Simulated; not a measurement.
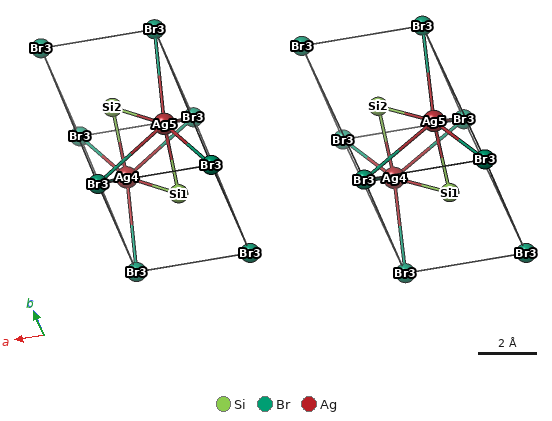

Two geometries of a crystal of Si2Ag2Br (a generated structure, set up in I4/mmm), drawn at one scale. One is the start of a relaxation, the other its converged end. Style: ball-and-stick. Shown: the cell of the calculation, from a free direction.

The calculation used DFT, PAW plane waves, r2SCAN, spin-orbit. Set-up: plane-wave cutoff 500 eV; k-point mesh 6 × 6 × 6; occupations fermi dirac; smearing width 0.0186 eV; spin-orbit; potentials kind: paw_fr; cell and atoms relaxed; force threshold 0.03 eV/Å; at most 80 steps.

Question: Which one is relaxed?

Answer: The right one is the relaxed one. The start is a swapped structure. The atoms keep their places relative to the cell (all moves are under 0.005 Å). Cell: a = b 4.232 → 4.498 Å (+6.3 %), c 6.087 → 5.996 Å (−1.5 %), α 69.7° → 68.0°, β 69.7° → 68.0°. Volume +8.3 %. Near-neighbour distances that change, for instance: Si1–Si2 2.587 → 2.485 Å, Si1–Ag4 2.514 → 2.597 Å. Bond angles that change, for instance: Ag4–Si1–Ag4 114.7° → 120.0°, Si1–Ag4–Si1 114.7° → 120.0°, Si2–Si1–Ag4 122.7° → 120.0°. The space group stays I4/mmm (No. 139). After 4 accepted moves (6 points after the start) the energy has fallen by 0.259 eV per cell of the calculation. The largest force component goes from 1 to 0.00091 eV/Å. The pressure goes from 6.40 to 0.03 GPa. The line search rejected the trial step at point 3 of the run. The SCF was repeated once at an unchanged geometry on a basis and grid sized afresh for the cell, which shifted the energy by 2.9 meV per cell of the calculation at most. The run took 9.6 min on 2 threads of Arm Neoverse N1, on a shared host, peak memory 1.1 GiB.
